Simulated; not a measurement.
Run report: BCl3 (charge +1), single-point calculation

The run: single-point calculation of BCl3, charge +1, multiplicity 2. Method and program: HF/STO-3G, UHF.

The geometry is that of the parent species in another charge or spin state. The geometry comes from this level: PBE0-D4/def2-TZVP.

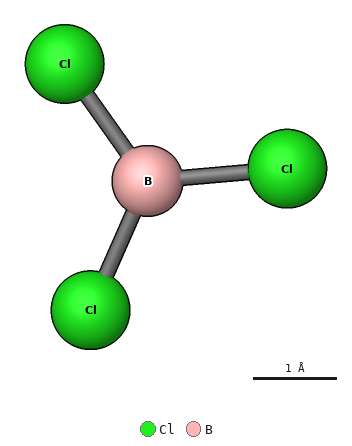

Figure 1. The input geometry (ball-and-stick view, seen at a tilt).

**Input**
```yaml
crystal:
  periodic: [false, false, false]
  atoms:
    - {symbol: Cl, position_ang: [-0.257920, 0.516440, 1.638340]}
    - {symbol: B, position_ang: [-0.000000, 0.000000, -0.000010]}
    - {symbol: Cl, position_ang: [0.942010, -1.423060, -0.324000]}
    - {symbol: Cl, position_ang: [-0.684100, 0.906610, -1.314320]}
basis:
  gaussian:
    orbitals: STO-3G
total_charge: 1
hamiltonian:
  xc: hf
magnetization:
  spin_polarized: true
  initial_magnetization: 1
accuracy: high
```

Launch command:
```bash
dft run job.yaml --threads 1 --pin off --max-ram 3480MiB --events-out events.jsonl --progress --plain --runs-dir runs
```

**Log**
```
Functional definition: HF
  name "HF"
  exchange = exact_x
  correlation = 0
603 factors; integrals over basis functions are off by at most 2.2e-8 eV
mean field evaluation 1: about -37761.0312 eV, gradient 1.9e1 eV
mean field evaluation 2: about -37761.0896 eV, gradient 1.9e1 eV
mean field evaluation 4: about -37764.0000 eV, gradient 7.6e-1 eV
mean field evaluation 8: about -37764.0044 eV, gradient 2.9e-2 eV
mean field evaluation 16: about -37764.5655 eV, gradient 1.6e-1 eV
mean field evaluation 32: about -37764.4905 eV, gradient 3.2e-1 eV
mean field evaluation 64: about -37764.4985 eV, gradient 7.5e-1 eV
mean field evaluation 96: about -37763.4748 eV, gradient 2.3e0 eV
mean field evaluation 128: about -37764.1349 eV, gradient 3.6e-1 eV
mean field evaluation 160: about -37764.0044 eV, gradient 6.8e-5 eV
mean field -37764.56571701 eV, -1387.8221923580 hartree, gradient 2.8e-8 eV, S^2 0.752922; 5 other end points of the search recorded, 0 dependent functions left out
reference -37764.56571701 eV, -1387.8221923580 hartree; 28, 27 occupied and 4, 5 virtual orbitals, 603 factors
Total energy: -37764.56571701 eV, -1387.8221923580 hartree
```

**Key numbers**

```json
{"quantity": "outcome", "value": "converged"}
{"quantity": "total energy", "value": "−1387.822192 hartree"}
{"quantity": "basis functions", "value": "32"}
{"quantity": "⟨S²⟩", "value": "0.753"}
{"quantity": "SCF solution under orbital rotations", "value": "stable"}
{"quantity": "hardware", "value": "1 thread of Arm Neoverse V2, 24 GiB of memory available, shared host"}
{"quantity": "wall time", "value": "1.5 s"}
{"quantity": "peak memory", "value": "0.1 GiB"}
```
